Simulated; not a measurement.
# MgSnO₃: crystal structure

MgSnO₃ (space group R3̄c, No. 167), with a = 5.373 Å and c = 13.818 Å. The picture shows the structure after relaxing cell and atoms with PBEsol.

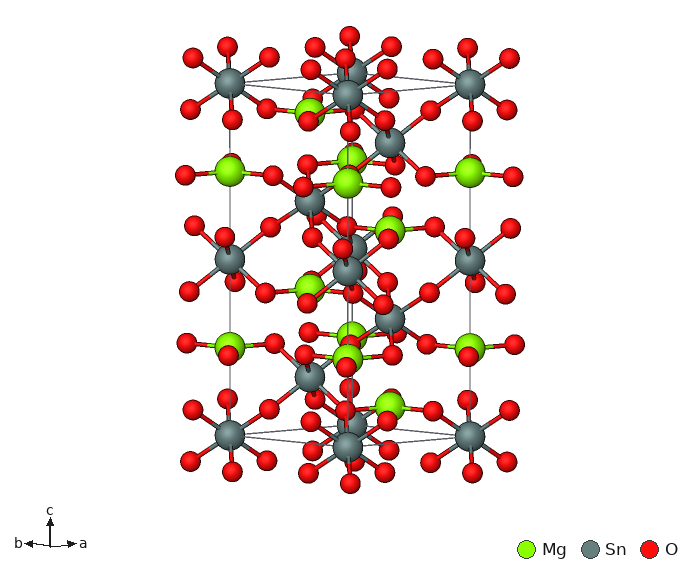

Thin lines mark the conventional cell. Atoms beyond the cell are drawn where they complete the neighbours of those inside.

Around each Mg lie three O, in a flat triangle, 1.96 Å away. Each Sn has six O neighbours, 2.06 Å away, at the corners of an octahedron. The SnO₆ octahedra share corners with one another. Each O is bound to one Mg and two Sn. The bonds link all atoms into one three-dimensional net.

The conventional cell holds 6 formula units in 345.4 Å³, which makes a density of 5.51 g/cm³. The structure was constructed for the calculation and doesn't come from an experiment.

The run (cell relaxation, PBEsol, MgSnO3, 10 atoms, k-mesh 6×6×6, cutoff 420 eV) took 16 s on 8 threads of Arm Neoverse V2, shared host.
